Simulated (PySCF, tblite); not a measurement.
# C₂H₇As: metal-cation adducts, part 3 of 3

tblite 0.8.0 and PySCF 2.14.0. Atoms count from 0.

## Step 17: Single point (C2H7AsZn (+2)): wB97X-D3(BJ)/def2-TZVP

Geometry: PBE0-D3(BJ)/def2-SVP.

The job: settings as JSON, then the geometry in Å.

```
{"job": {"kind": "sp", "xc": "wB97X", "basis": "def2-TZVP", "d3": "d3bj", "grid": 2}, "charge": 2, "multiplicity": 1}
C     -1.568176     0.497964     0.623105
As     0.291031     0.789726     0.264992
C      1.237799    -0.761124    -0.339788
H     -1.994647     0.146927    -0.334515
H     -2.051859     1.440022     0.918959
H     -1.687556    -0.277921     1.392823
H      0.458235     1.918508    -0.719135
H      0.750596    -1.040808    -1.292042
H      2.294646    -0.520679    -0.523939
H      1.129289    -1.575548     0.390867
Zn     1.403733     1.763450     2.258497
```

Standard output:

```text
coarse grid: 42440 points
cycle   1  E = -4094.8411091642  dE = -3.402e-02  |g| = 9.249e-01  |ddm| = 2.489e+00
cycle   2  E = -4094.8626538935  dE = -2.154e-02  |g| = 1.271e+00  |ddm| = 1.008e+00
cycle   3  E = -4094.9723628682  dE = -1.097e-01  |g| = 1.359e-01  |ddm| = 3.534e-01
cycle   4  E = -4094.9751233091  dE = -2.760e-03  |g| = 7.819e-02  |ddm| = 1.361e-01
cycle   5  E = -4094.9757464845  dE = -6.232e-04  |g| = 1.511e-02  |ddm| = 5.164e-02
cycle   6  E = -4094.9758062873  dE = -5.980e-05  |g| = 4.826e-03  |ddm| = 1.707e-02
cycle   7  E = -4094.9758168968  dE = -1.061e-05  |g| = 1.273e-03  |ddm| = 7.708e-03
cycle   8  E = -4094.9758179141  dE = -1.017e-06  |g| = 5.567e-04  |ddm| = 2.658e-03
final grid: 86136 points
cycle   9  E = -4094.9758077781  dE = -1.276e-07  |g| = 5.038e-04  |ddm| = 9.141e-04
cycle  10  E = -4094.9758077900  dE = -1.187e-08  |g| = 6.444e-04  |ddm| = 4.927e-04
cycle  11  E = -4094.9758078246  dE = -3.459e-08  |g| = 9.712e-05  |ddm| = 1.831e-04
cycle  12  E = -4094.9758078267  dE = -2.158e-09  |g| = 3.444e-05  |ddm| = 6.274e-05
converged SCF energy = -4094.9758078267
```

Run time: 23 s. Hardware: 1 thread of Arm Neoverse N1, shared host; peak memory 0.79 GiB.

## Step 18: Metal-cation adducts: wB97X-D3(BJ)/def2-TZVP

This step combines the energies above: geometries from PBE0-D3(BJ)/def2-SVP, zero-point and thermal terms from GFN2-xTB.

The job: settings as JSON, then the geometry in Å.

```
{"job": {"kind": "mc", "partners": ["Ag+", "Li+", "Zn2+"], "geom": {"xc": "PBE0", "basis": "def2-SVP", "d3": "d3bj", "grid": 1}, "level": {"xc": "wB97X", "basis": "def2-TZVP", "d3": "d3bj"}}, "charge": 0, "multiplicity": 1}
C     -1.477168    -0.172228     0.114874
As     0.024183     1.012190     0.585300
C      1.483225    -0.187854     0.029309
H     -1.356935    -0.619974    -0.881666
H     -2.416119     0.398915     0.144709
H     -1.541018    -0.974320     0.864642
H     -0.009486     1.806557    -0.720201
H      1.302366    -0.631877    -0.959690
H      2.428290     0.373487     0.007131
H      1.580935    -0.992286     0.772891
```

Output (the driver's rows laid out field by field):

```text
metal-cation adducts, wB97X-D3(BJ)/def2-TZVP // PBE0-D3(BJ)/def2-SVP

row 1
  formula                 C2H7AgAs
  charge                  1
  multiplicity            1
  smiles                  C[AsH]C.[Ag+]
  kept                    yes
  pieces                  1
  point_group             Cs
  partner                 Ag+
  start_atom              1
  bound_to                1 As 2.486
  nearest                 1 As 2.486
  parent_bonds_kept       yes
  electronic              259.73
  enthalpy                261.25
  free_energy             229.77

row 2
  formula                 C2H7AsLi
  charge                  1
  multiplicity            1
  smiles                  C[AsH]C.[Li+]
  kept                    yes
  pieces                  1
  point_group             Cs
  partner                 Li+
  start_atom              1
  bound_to                1 As 2.529
  nearest                 1 As 2.529
  parent_bonds_kept       yes
  electronic              159.05
  enthalpy                159.38
  free_energy             130.86
  partner_charge          0.84

row 3
  formula                 C2H7AsZn
  charge                  2
  multiplicity            1
  smiles                  C[AsH]C.[Zn+2]
  kept                    yes
  pieces                  1
  point_group             C1
  partner                 Zn2+
  start_atom              1
  bound_to                1 As 2.482
  nearest                 1 As 2.482
  parent_bonds_kept       yes
  electronic              775.52
  enthalpy                786.02
  free_energy             756.96
  partner_charge          1.157
```

Wall time 5.1 min (1 thread of Arm Neoverse N1, shared host); peak memory 0.59 GiB.

Some single points behind these values are not shown above.

Energy given off on binding (kJ/mol, gas phase, 298 K for the thermal columns):

| partner | nearest atom | electronic | enthalpy | free energy |
| --- | --- | --- | --- | --- |
| Ag+ | As1, 2.49 Å | 259.7 | 261.2 | 229.8 |
| Li+ | As1, 2.53 Å | 159.1 | 159.4 | 130.9 |
| Zn2+ | As1, 2.48 Å | 775.5 | 786.0 | 757.0 |

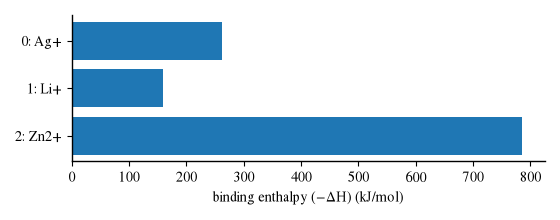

Energy given off on binding, as enthalpies.

## Step 19: Single point (C2H7As): wB97X-D3(BJ)/STO-3G

Geometry: PBE0-D3(BJ)/def2-SVP.

Settings changed since step 18:

```diff
@@ -1,2 +1,2 @@
-{"job": {"kind": "mc", "partners": ["Ag+", "Li+", "Zn2+"], "geom": {"xc": "PBE0", "basis": "def2-SVP", "d3": "d3bj", "grid": 1}, "level": {"xc": "wB97X", "basis": "def2-TZVP", "d3": "d3bj"}}, "charge": 0, "multiplicity": 1}
+{"job": {"kind": "sp", "xc": "wB97X", "basis": "STO-3G", "d3": "d3bj", "grid": 2}, "charge": 0, "multiplicity": 1}
 C     -1.477168    -0.172228     0.114874
```

Standard output:

```text
coarse grid: 35000 points
cycle   1  E = -2290.0717329078  dE = -2.792e+00  |g| = 4.318e-01  |ddm| = 3.526e+00
cycle   2  E = -2290.1515832321  dE = -7.985e-02  |g| = 9.549e-02  |ddm| = 9.480e-01
cycle   3  E = -2290.1549642282  dE = -3.381e-03  |g| = 2.167e-02  |ddm| = 1.865e-01
cycle   4  E = -2290.1551305275  dE = -1.663e-04  |g| = 5.236e-03  |ddm| = 3.574e-02
cycle   5  E = -2290.1551410088  dE = -1.048e-05  |g| = 5.168e-04  |ddm| = 9.936e-03
cycle   6  E = -2290.1551412141  dE = -2.053e-07  |g| = 5.621e-05  |ddm| = 1.909e-03
final grid: 73096 points
cycle   7  E = -2290.1551344814  dE = -3.070e-09  |g| = 1.880e-05  |ddm| = 2.090e-04
converged SCF energy = -2290.1551344814
```

It took 1.6 s on 1 thread of Arm Neoverse N1, shared host.

The run ended normally, but its values are not to be used for the molecule: the basis STO-3G is minimal.

## Step 20: Single point (C₂H₇AgAs+): wB97X-D3(BJ)/STO-3G

Geometry: PBE0-D3(BJ)/def2-SVP.

The job: settings as JSON, then the geometry in Å.

```
{"job": {"kind": "sp", "xc": "wB97X", "basis": "STO-3G", "d3": "d3bj", "grid": 2}, "charge": 1, "multiplicity": 1}
C     -0.699430    -0.982743    -0.494908
As    -0.493027     0.767141     0.293358
C      1.340199     0.859539     0.895629
H      0.098598    -1.133637    -1.235562
H     -1.678930    -1.054909    -0.985640
H     -0.624763    -1.744730     0.292325
H     -0.505286     1.686442    -0.900261
H      2.004001     0.584026     0.064052
H      1.569761     1.880953     1.227421
H      1.483176     0.161546     1.731323
Ag    -2.211690     1.475446     1.943840
```

Standard output:

```text
coarse grid: 43208 points
cycle   1  E = -7437.8115906872  dE = -1.405e+01  |g| = 4.776e-01  |ddm| = 3.670e+00
cycle   2  E = -7437.9472081356  dE = -1.356e-01  |g| = 1.727e-01  |ddm| = 1.636e+00
cycle   3  E = -7437.9593486063  dE = -1.214e-02  |g| = 4.654e-02  |ddm| = 3.453e-01
cycle   4  E = -7437.9623091970  dE = -2.961e-03  |g| = 3.070e-02  |ddm| = 1.924e-01
cycle   5  E = -7437.9634378296  dE = -1.129e-03  |g| = 6.530e-03  |ddm| = 1.644e-01
cycle   6  E = -7437.9634996455  dE = -6.182e-05  |g| = 1.932e-03  |ddm| = 3.866e-02
cycle   7  E = -7437.9635054452  dE = -5.800e-06  |g| = 1.003e-03  |ddm| = 7.641e-03
final grid: 87536 points
cycle   8  E = -7437.9633607919  dE = -1.998e-06  |g| = 6.446e-04  |ddm| = 4.122e-03
cycle   9  E = -7437.9633616902  dE = -8.983e-07  |g| = 4.384e-04  |ddm| = 2.742e-03
cycle  10  E = -7437.9633624225  dE = -7.323e-07  |g| = 2.067e-04  |ddm| = 4.080e-03
cycle  11  E = -7437.9633625505  dE = -1.280e-07  |g| = 1.099e-04  |ddm| = 1.743e-03
cycle  12  E = -7437.9633626305  dE = -7.991e-08  |g| = 8.404e-05  |ddm| = 1.384e-03
cycle  13  E = -7437.9633626827  dE = -5.226e-08  |g| = 6.350e-05  |ddm| = 1.178e-03
cycle  14  E = -7437.9633627479  dE = -6.514e-08  |g| = 1.630e-05  |ddm| = 2.935e-03
cycle  15  E = -7437.9633627497  dE = -1.837e-09  |g| = 4.856e-06  |ddm| = 4.689e-04
converged SCF energy = -7437.9633627497
```

Run time: 6.3 s. Hardware: 1 thread of Arm Neoverse N1, shared host.

The run ended normally, but its values are not to be used for the molecule: the basis STO-3G is minimal.

## Step 21: Single point (Ag+): wB97X-D3(BJ)/STO-3G

Geometry: atom.

The job: settings as JSON, then the geometry in Å.

```
{"job": {"kind": "sp", "xc": "wB97X", "basis": "STO-3G", "d3": "d3bj", "grid": 2}, "charge": 1, "multiplicity": 1}
Ag     0.000000     0.000000     0.000000
```

Standard output:

```text
coarse grid: 8208 points
cycle   1  E = -5147.5401747328  dE = -1.142e+01  |g| = 1.985e-01  |ddm| = 1.095e+00
cycle   2  E = -5147.5486099401  dE = -8.435e-03  |g| = 7.914e-03  |ddm| = 1.620e-01
cycle   3  E = -5147.5486224856  dE = -1.255e-05  |g| = 1.032e-04  |ddm| = 6.233e-03
cycle   4  E = -5147.5486224863  dE = -7.713e-10  |g| = 3.065e-06  |ddm| = 4.010e-05
final grid: 14440 points
cycle   5  E = -5147.5486512070  dE = -7.185e-11  |g| = 8.398e-07  |ddm| = 1.331e-05
converged SCF energy = -5147.5486512070
```

Wall time 0.31 s (1 thread of Arm Neoverse N1, shared host).

The run ended normally, but its values are not to be used for the molecule: the basis STO-3G is minimal.

## Step 22: Single point (C₂H₇AsLi+): wB97X-D3(BJ)/STO-3G

Geometry: PBE0-D3(BJ)/def2-SVP.

The job: settings as JSON, then the geometry in Å.

```
{"job": {"kind": "sp", "xc": "wB97X", "basis": "STO-3G", "d3": "d3bj", "grid": 2}, "charge": 1, "multiplicity": 1}
C     -1.486894    -0.223332     0.125738
As     0.005905     0.982555     0.425125
C      1.556492    -0.139534     0.101804
H     -1.375882    -0.723685    -0.845434
H     -2.429484     0.340304     0.140080
H     -1.505603    -0.976380     0.925451
H     -0.028163     1.793284    -0.849455
H      1.455821    -0.649156    -0.865675
H      2.465732     0.476511     0.097078
H      1.632216    -0.887061     0.903285
Li    -0.021930     2.407453     2.514204
```

Standard output:

```text
coarse grid: 40080 points
cycle   1  E = -2297.4004075416  dE = -2.555e+00  |g| = 3.843e-01  |ddm| = 3.638e+00
cycle   2  E = -2297.4577286716  dE = -5.732e-02  |g| = 8.975e-02  |ddm| = 9.068e-01
cycle   3  E = -2297.4610526374  dE = -3.324e-03  |g| = 1.466e-02  |ddm| = 1.678e-01
cycle   4  E = -2297.4611799844  dE = -1.273e-04  |g| = 5.462e-03  |ddm| = 3.145e-02
cycle   5  E = -2297.4612009358  dE = -2.095e-05  |g| = 8.426e-04  |ddm| = 1.415e-02
cycle   6  E = -2297.4612019935  dE = -1.058e-06  |g| = 1.917e-04  |ddm| = 3.187e-03
final grid: 83944 points
cycle   7  E = -2297.4613295748  dE = -5.593e-08  |g| = 7.516e-05  |ddm| = 6.419e-04
cycle   8  E = -2297.4613295840  dE = -9.130e-09  |g| = 3.079e-05  |ddm| = 2.575e-04
converged SCF energy = -2297.4613295840
```

It took 2.1 s on 1 thread of Arm Neoverse N1, shared host.

The run ended normally, but its values are not to be used for the molecule: the basis STO-3G is minimal.

## Step 23: Single point (Li+): wB97X-D3(BJ)/STO-3G

Geometry: atom.

The job: settings as JSON, then the geometry in Å.

```
{"job": {"kind": "sp", "xc": "wB97X", "basis": "STO-3G", "d3": "d3bj", "grid": 2}, "charge": 1, "multiplicity": 1}
Li     0.000000     0.000000     0.000000
```

Standard output:

```text
coarse grid: 1080 points
cycle   1  E = -7.1813986624  dE =  1.241e-01  |g| = 1.789e-02  |ddm| = 1.104e+00
cycle   2  E = -7.1814768331  dE = -7.817e-05  |g| = 1.463e-03  |ddm| = 1.242e-02
cycle   3  E = -7.1814773606  dE = -5.275e-07  |g| = 9.900e-07  |ddm| = 1.107e-03
final grid: 10848 points
cycle   4  E = -7.1822670568  dE = -2.781e-11  |g| = 8.784e-07  |ddm| = 7.405e-06
converged SCF energy = -7.1822670568
```

It took 0.07 s on 1 thread of Arm Neoverse N1, shared host.

A normal end doesn't make this result sound: the basis STO-3G is minimal.

## Step 24: Metal-cation adducts: wB97X-D3(BJ)/STO-3G

This step combines the energies above: geometries from PBE0-D3(BJ)/def2-SVP, zero-point and thermal terms from GFN2-xTB.

The job: settings as JSON, then the geometry in Å.

```
{"job": {"kind": "mc", "partners": ["Ag+", "Li+", "Zn2+"], "geom": {"xc": "PBE0", "basis": "def2-SVP", "d3": "d3bj", "grid": 1}, "level": {"xc": "wB97X", "basis": "STO-3G", "d3": "d3bj"}}, "charge": 0, "multiplicity": 1}
C     -1.477168    -0.172228     0.114874
As     0.024183     1.012190     0.585300
C      1.483225    -0.187854     0.029309
H     -1.356935    -0.619974    -0.881666
H     -2.416119     0.398915     0.144709
H     -1.541018    -0.974320     0.864642
H     -0.009486     1.806557    -0.720201
H      1.302366    -0.631877    -0.959690
H      2.428290     0.373487     0.007131
H      1.580935    -0.992286     0.772891
```

Output (the driver's rows laid out field by field):

```text
metal-cation adducts, wB97X-D3(BJ)/STO-3G // PBE0-D3(BJ)/def2-SVP

row 1
  formula                 C2H7AgAs
  charge                  1
  multiplicity            1
  smiles                  C[AsH]C.[Ag+]
  kept                    yes
  pieces                  1
  point_group             Cs
  partner                 Ag+
  start_atom              1
  bound_to                1 As 2.486
  nearest                 1 As 2.486
  parent_bonds_kept       yes
  electronic              681.52
  enthalpy                683.04
  free_energy             651.56

row 2
  formula                 C2H7AsLi
  charge                  1
  multiplicity            1
  smiles                  C[AsH]C.[Li+]
  kept                    yes
  pieces                  1
  point_group             Cs
  partner                 Li+
  start_atom              1
  bound_to                1 As 2.529
  nearest                 1 As 2.529
  parent_bonds_kept       yes
  electronic              325.37
  enthalpy                325.7
  free_energy             297.19
```

Run time: 11 s. Hardware: 1 thread of Arm Neoverse N1, shared host.

What is wrong: the input is at fault (the basis is minimal or nearly so), so its values are no properties of the molecule.

## Step 25: What came out

The summary covers parts 1 to 3.

| quantity | value |
| --- | --- |
| strongest single infrared mode (GFN2-xTB) | 1886 cm⁻¹, 832 km/mol |
| zero-point energy (GFN2-xTB) | 49.6 kcal/mol |
| point group | Cs |
| rotational constants (main isotopes) | 10.77, 6.44, 4.42 GHz |
| binding enthalpy (−ΔH), Ag+ (wB97X-D3(BJ)/def2-TZVP) | 261.2 kJ/mol |
| binding enthalpy (−ΔH), Li+ (wB97X-D3(BJ)/def2-TZVP) | 159.4 kJ/mol |
| binding enthalpy (−ΔH), Zn2+ (wB97X-D3(BJ)/def2-TZVP) | 786.0 kJ/mol |
| runs | 0 failed, 6 ended on unsound input |

No mode is imaginary among the 24: a minimum at this level. The strongest single mode, at 1886 cm⁻¹, moves mainly H6. GFN2-xTB is a fitted tight-binding method: band positions and strengths are rough. Its intensities can rank the bands wrongly. The optimisation took 3 steps and gained 0.019 eV; among the close pairs (by a distance rule), As1–H6 changed most, from 1.509 to 1.529 Å (PBE0/def2-SVP). No frequency check was run at this level, so the end point may be a saddle. Steps that list no spin-orbit terms leave them out, which matters at and beside the heavy atoms. At wB97X-D3(BJ)/def2-TZVP the binding enthalpy (−ΔH) runs from 159.4 kJ/mol (Li+) to 786.0 kJ/mol (Zn2+).
